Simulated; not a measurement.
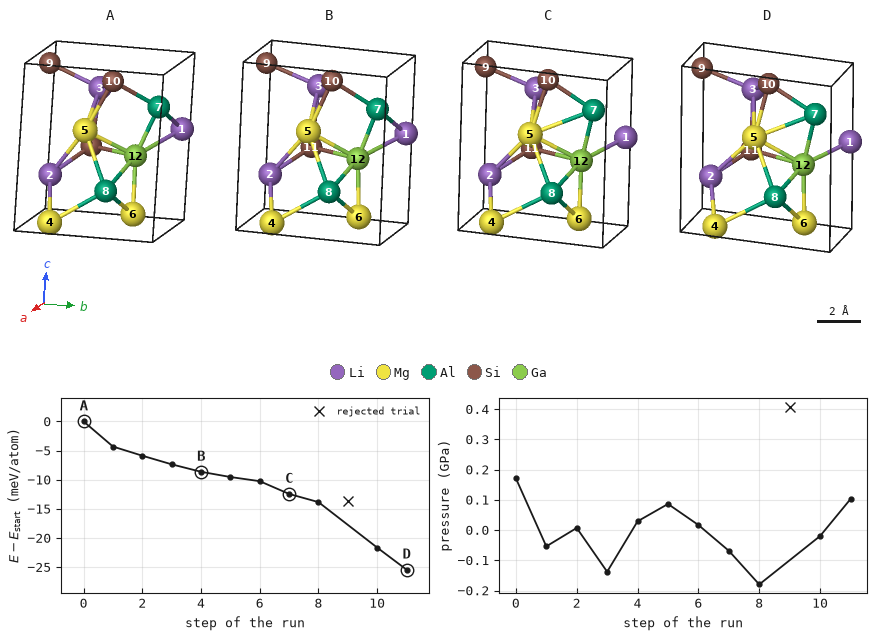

Frames of a relaxation of crystalline Li₃Mg₃Al₂GaSi₃ (a generated structure, set up in P1) (coarse preliminary run), marked on the history of the run. A ball-and-stick model of the cell of the calculation, reduced to other axes, seen slightly off an axis. Lengths and directions refer to the drawn axes.

Case: elements placed on the hcp lattice with unlike neighbours, relaxed further on a centred mesh.

The calculation used DFT PBE, scalar-relativistic, plane waves, PAW. Set-up: plane-wave cutoff 420 eV; k-point mesh 5 × 4 × 3; occupations gaussian; smearing width 0.1 eV; no spin polarisation; cell and atoms relaxed; force threshold 0.04 eV/Å; at most 25 steps.

**Describe the path.**

The run was cut off at its time limit before the relaxation converged, so the last structure is only a point on the way. After 10 accepted moves (11 points after the start) the energy has fallen by 25.4 meV per atom. The largest force component goes from 0.26 to 0.3 eV/Å. The pressure goes from 0.17 to 0.10 GPa. The line search rejected the trial step at point 9 of the run. The largest move relative to the cell is that of Si10, 0.57 Å roughly along [−3 −3 1]. Largest moves by element: Si 0.57 Å, Al 0.51 Å, Mg 0.40 Å, Li 0.31 Å, Ga 0.13 Å. The drawn cell changes as follows: a 4.700 → 4.492 Å (−4.4 %), b 6.512 → 7.075 Å (+8.6 %), c 7.853 → 7.754 Å (−1.3 %), α 91.1° → 97.1°, β 102.0° → 103.7°, γ 109.1° → 97.2°; the volume changes by +6.0 %. Some distances before and after: Si9–Si10 2.650 → 3.960 Å, Mg5–Al7 3.619 → 3.060 Å, Si11–Ga12 2.737 → 3.163 Å, Li1–Al7 2.869 → 3.231 Å. Bond angles that change, for instance: Al7–Li1–Ga12 140.9° → 116.2°, Al7–Li1–Si11 102.0° → 125.6°, Al7–Li1–Al8 113.6° → 90.6°. The space group stays P1 (No. 1). Cost: 43 s on 4 threads of AMD EPYC 9R45 96-Core Processor (Zen 5) (shared host), peak memory 0.8 GiB. From step 0 to 4: Al7 moves most (0.19 Å), volume +2.3 %, energy −8.6 meV per atom. From step 4 to 7: Si10 moves most (0.31 Å), volume +1.7 %, energy −3.8 meV per atom. From step 7 to 11: Li and Mg atoms move most (0.15 Å), volume +1.9 %, energy −13.0 meV per atom.

```tsv
step	E − E(0), meV/atom	largest force component, eV/Å	pressure, GPa	volume, Å³/atom	note
0	0.00	0.2551	0.17	18.431	
1	-4.31	0.1973	-0.05	18.497	
2	-5.88	0.0754	0.01	18.476	
3	-7.36	0.1089	-0.14	18.726	
4	-8.64	0.0776	0.03	18.858	
5	-9.53	0.0747	0.09	18.917	
6	-10.25	0.0577	0.02	18.960	
7	-12.44	0.2136	-0.07	19.171	
8	-13.84	0.5072	-0.18	19.424	
9	-13.65	0.6143	0.41	19.544	rejected
10	-21.64	0.3470	-0.02	19.443	
11	-25.42	0.3017	0.10	19.540
```
